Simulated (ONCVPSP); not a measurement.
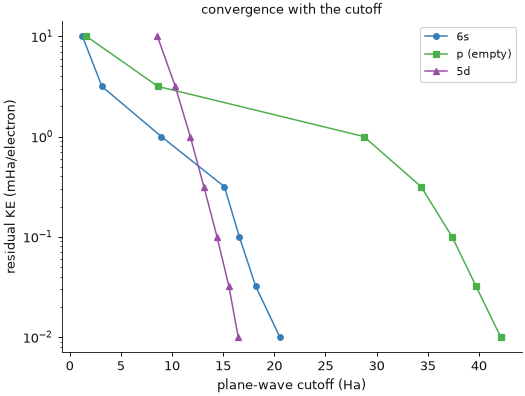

Residual kinetic energy of the pseudo-waves (the first of each channel, and further valence shells) beyond the plane-wave cutoff, as the generator prints it.

```
Element                 : hafnium
Generator               : ONCVPSP 4.0.1
Type                    : optimised norm-conserving Vanderbilt (ONCV)
Functional              : PBE
Relativity              : scalar-relativistic
Frozen core             : [Xe] 4f14
Valence charge          : 4
Reference configuration : 5d2 6s2
Partial waves           : 6s: rc 3.15 bohr, ncon 4, nbas 8, qcut 1.6 1/bohr, 2 projectors, debl 3.3 Ha; p scattering state at 0.29 Ha: rc 2.60 bohr, ncon 5, nbas 9, qcut 3.1 1/bohr, 3 projectors, debl 3.2 Ha; 5d: rc 2.30 bohr, ncon 4, nbas 9, qcut 6.2 1/bohr, 1 projector
Local potential         : polynomial inside 2.15 bohr (lpopt 5, dvloc0 0 Ha)
Core correction         : Teter function fitted to the true core (icmod 2), fcfact 0.3
```

### Read the cutoffs for an error of 1 mHa per electron.

p (empty): 29 Ha; 5d: 12 Ha; 6s: 9.0 Ha.

### Which wave is the hardest at 1 mHa per electron, and which settings govern it?

p (empty), with rc = 2.60 bohr and qcut = 3.1 1/bohr. The optimisation minimises, but can't always remove, the kinetic energy above qcut²/2 = 4.8 Ha, and a larger rc would as a rule soften the wave at some cost in transferability.

### Which cutoffs does the potential need for its occupied states?

12 Ha for 1 mHa and 17 Ha for 0.1 mHa per electron. The first is set by 5d.

The potential isn't sound: its ghost test gives GHOST(-) flagged for p at -30.3 eV, p at -0.72 eV; GHOST(+) flagged for s at 51.9 eV (flags above 300 eV left out).

The ONCVPSP run behind this needed 5.5 s (wall time) on one thread (processor not recorded).
